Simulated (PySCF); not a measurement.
## C6H11Cl: a changed input and its effect

System: C6H11Cl, SMILES CC(C)=C(C)CCl.
Method of run 1: GIAO PBE0/pcSseg-1 NMR shielding, non-relativistic, IEF-PCM dimethylsulfoxide (PySCF 2.14.0).

The geometry comes from this level: PBE0-D3(BJ)/def2-SVP. Text and figures count atoms from 1; the logs count them from 0 in places.

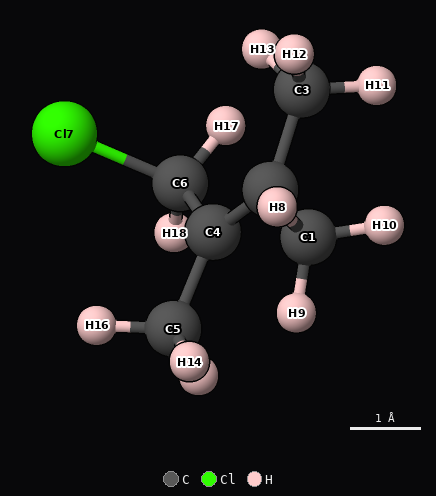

**Figure 1.** The structure (ball-and-stick view, seen at a tilt; atoms are numbered from 1 in the order of the input).

Input, run 1:
```
{"job": {"kind": "nmr", "xc": "PBE0", "basis": "pcSseg-1", "solvent": "dimethylsulfoxide", "pop": true}, "charge": 0, "multiplicity": 1}
C     -1.190056     1.132457    -1.135223
C     -0.473432    -0.040346    -0.533360
C     -1.041197    -1.362743    -0.967173
C      0.564877     0.078148     0.323331
C      1.086145     1.372448     0.874898
C      1.286304    -1.120551     0.852657
Cl     0.692803    -1.588756     2.498409
H     -2.214250     1.211300    -0.730967
H     -0.686486     2.092259    -0.970383
H     -1.296996     0.992497    -2.223896
H     -0.799098    -1.572527    -2.023722
H     -2.140982    -1.332108    -0.903308
H     -0.706655    -2.210406    -0.357540
H      0.482776     2.245009     0.599408
H      2.124066     1.557690     0.548844
H      1.104976     1.314155     1.976033
H      1.180230    -2.008918     0.222092
H      2.357410    -0.910084     0.977269
```

The first line tells a small driver script what to run in PySCF; the rest is the geometry in Å.

Launched with:
```bash
OMP_NUM_THREADS=1 python <driver script> task.json out
```

Hardware: 1 CPU thread, shared host.

Output (run 1):
```
coarse grid: 14960 points
cycle   1  E = -694.8817196420  dE =  5.425e-01  |g| = 3.860e-01  |ddm| = 3.715e+00
cycle   2  E = -694.8857638457  dE = -4.044e-03  |g| = 3.810e-01  |ddm| = 7.336e-01
cycle   3  E = -694.9224735975  dE = -3.671e-02  |g| = 4.106e-02  |ddm| = 3.617e-01
cycle   4  E = -694.9226983832  dE = -2.248e-04  |g| = 2.853e-02  |ddm| = 5.861e-02
cycle   5  E = -694.9228879072  dE = -1.895e-04  |g| = 7.475e-03  |ddm| = 2.779e-02
cycle   6  E = -694.9229006253  dE = -1.272e-05  |g| = 1.809e-03  |ddm| = 7.494e-03
cycle   7  E = -694.9229013133  dE = -6.880e-07  |g| = 5.048e-04  |ddm| = 1.809e-03
final grid: 138088 points
cycle   8  E = -694.9640097370  dE = -4.107e-05  |g| = 8.256e-03  |ddm| = 3.228e-02
cycle   9  E = -694.9640072888  dE =  2.448e-06  |g| = 8.670e-03  |ddm| = 1.601e-02
cycle  10  E = -694.9640271546  dE = -1.987e-05  |g| = 7.097e-04  |ddm| = 8.475e-03
cycle  11  E = -694.9640272411  dE = -8.651e-08  |g| = 1.912e-04  |ddm| = 8.952e-04
cycle  12  E = -694.9640272495  dE = -8.393e-09  |g| = 4.739e-05  |ddm| = 1.927e-04
cycle  13  E = -694.9640272499  dE = -4.532e-10  |g| = 1.744e-05  |ddm| = 5.096e-05
converged SCF energy = -694.9640272499

GIAO shielding tensors (ppm)
atom      isotropic    diamagn.    paramagn.     s11        s22        s33       span
  0 C      163.018     247.652     -84.634    147.481    157.266    184.307     36.826
  1 C       39.709     259.791    -220.082    -67.399     33.287    153.239    220.638
  2 C      163.500     247.664     -84.164    149.289    157.222    183.990     34.701
  3 C       52.118     259.881    -207.764    -52.359     60.762    147.949    200.308
  4 C      167.115     246.927     -79.812    152.953    164.323    184.069     31.116
  5 C      132.997     246.863    -113.866    106.154    134.401    158.435     52.281
  6 Cl     852.832    1147.277    -294.445    615.391    838.989   1104.115    488.724
  7 H       29.571      29.107       0.464     26.093     27.028     35.592      9.499
  8 H       28.919      31.276      -2.358     23.384     29.969     33.403     10.020
  9 H       29.629      28.932       0.697     25.457     27.990     35.441      9.985
 10 H       29.485      28.851       0.635     25.924     26.643     35.889      9.965
 11 H       29.667      29.127       0.540     25.824     28.105     35.072      9.248
 12 H       28.929      31.136      -2.207     23.367     30.418     33.002      9.635
 13 H       29.015      31.179      -2.164     23.521     29.635     33.888     10.367
 14 H       29.655      28.927       0.728     25.621     26.930     36.413     10.792
 15 H       29.332      29.159       0.173     24.314     29.780     33.903      9.589
 16 H       26.644      30.851      -4.208     22.369     26.202     31.359      8.990
 17 H       27.474      29.378      -1.903     22.813     26.418     33.192     10.380
```

The input of run 2 differs as follows (lines with − go, lines with + come):
```diff
-"solvent": "dimethylsulfoxide"
-"pop": true
+"solvent": "methanol"
+"pop": false
```

Predict how the results change.

The total energy of run 2 is 0.06 kcal/mol higher: the change of the electrostatic solvation energy at this fixed geometry, without cavity or dispersion terms. Of all shieldings, the largest change is that of Cl7, by −0.3 ppm. The number of SCF iterations is the same.

Output (run 2):
```
coarse grid: 14960 points
cycle   1  E = -694.8815809918  dE =  5.427e-01  |g| = 3.861e-01  |ddm| = 3.715e+00
cycle   2  E = -694.8855809654  dE = -4.000e-03  |g| = 3.814e-01  |ddm| = 7.349e-01
cycle   3  E = -694.9223754934  dE = -3.679e-02  |g| = 4.113e-02  |ddm| = 3.628e-01
cycle   4  E = -694.9226007345  dE = -2.252e-04  |g| = 2.860e-02  |ddm| = 5.877e-02
cycle   5  E = -694.9227911211  dE = -1.904e-04  |g| = 7.497e-03  |ddm| = 2.787e-02
cycle   6  E = -694.9228039208  dE = -1.280e-05  |g| = 1.812e-03  |ddm| = 7.523e-03
cycle   7  E = -694.9228046110  dE = -6.902e-07  |g| = 5.057e-04  |ddm| = 1.814e-03
final grid: 138088 points
cycle   8  E = -694.9639136090  dE = -4.105e-05  |g| = 8.259e-03  |ddm| = 3.228e-02
cycle   9  E = -694.9639111189  dE =  2.490e-06  |g| = 8.681e-03  |ddm| = 1.603e-02
cycle  10  E = -694.9639310373  dE = -1.992e-05  |g| = 7.124e-04  |ddm| = 8.504e-03
cycle  11  E = -694.9639311247  dE = -8.737e-08  |g| = 1.918e-04  |ddm| = 9.006e-04
cycle  12  E = -694.9639311331  dE = -8.452e-09  |g| = 4.746e-05  |ddm| = 1.934e-04
cycle  13  E = -694.9639311336  dE = -4.572e-10  |g| = 1.760e-05  |ddm| = 5.115e-05
converged SCF energy = -694.9639311336

GIAO shielding tensors (ppm)
atom      isotropic    diamagn.    paramagn.     s11        s22        s33       span
  0 C      163.009     247.644     -84.635    147.480    157.251    184.296     36.816
  1 C       39.755     259.790    -220.034    -67.352     33.383    153.235    220.588
  2 C      163.493     247.659     -84.166    149.286    157.216    183.978     34.692
  3 C       52.106     259.880    -207.773    -52.383     60.748    147.954    200.338
  4 C      167.103     246.923     -79.820    152.932    164.318    184.059     31.127
  5 C      133.016     246.851    -113.835    106.197    134.445    158.406     52.209
  6 Cl     852.488    1147.270    -294.782    614.921    838.526   1104.017    489.097
  7 H       29.571      29.108       0.464     26.094     27.029     35.592      9.498
  8 H       28.920      31.278      -2.358     23.386     29.971     33.404     10.018
  9 H       29.633      28.935       0.697     25.462     27.993     35.443      9.981
 10 H       29.489      28.855       0.634     25.930     26.648     35.891      9.961
 11 H       29.668      29.128       0.540     25.826     28.106     35.073      9.247
 12 H       28.929      31.135      -2.206     23.367     30.418     33.002      9.634
 13 H       29.017      31.181      -2.164     23.524     29.638     33.889     10.365
 14 H       29.659      28.931       0.728     25.626     26.936     36.415     10.789
 15 H       29.329      29.155       0.173     24.311     29.776     33.900      9.590
 16 H       26.649      30.856      -4.208     22.375     26.208     31.363      8.989
 17 H       27.480      29.382      -1.902     22.818     26.425     33.197     10.378
```

The two runs side by side:

| quantity | run 1 | run 2 |
| --- | --- | --- |
| outcome | converged | converged |
| total energy (hartree) | −694.964027 | −694.963931 |
| HOMO (eV) | −6.73 | −6.73 |
| LUMO (eV) | −0.13 | −0.13 |
| dipole moment (D) | 3.16 | 3.15 |
| shielding of C1 (ppm) | 163.0 | 163.0 |
| shielding of C2 (ppm) | 39.7 | 39.8 |
| shielding of C3 (ppm) | 163.5 | 163.5 |
| shielding of C4 (ppm) | 52.1 | 52.1 |
| shielding of C5 (ppm) | 167.1 | 167.1 |
| shielding of C6 (ppm) | 133.0 | 133.0 |
| shielding of Cl7 (ppm) | 852.8 | 852.5 |
| SCF iterations | 13 | 13 |
| basis functions | 181 | 181 |
| wall time (shared host) | 66 s | 62 s |

Hardware for the timed runs behind this: one thread of Intel Xeon at 2.5 GHz. The machines were shared with other jobs.
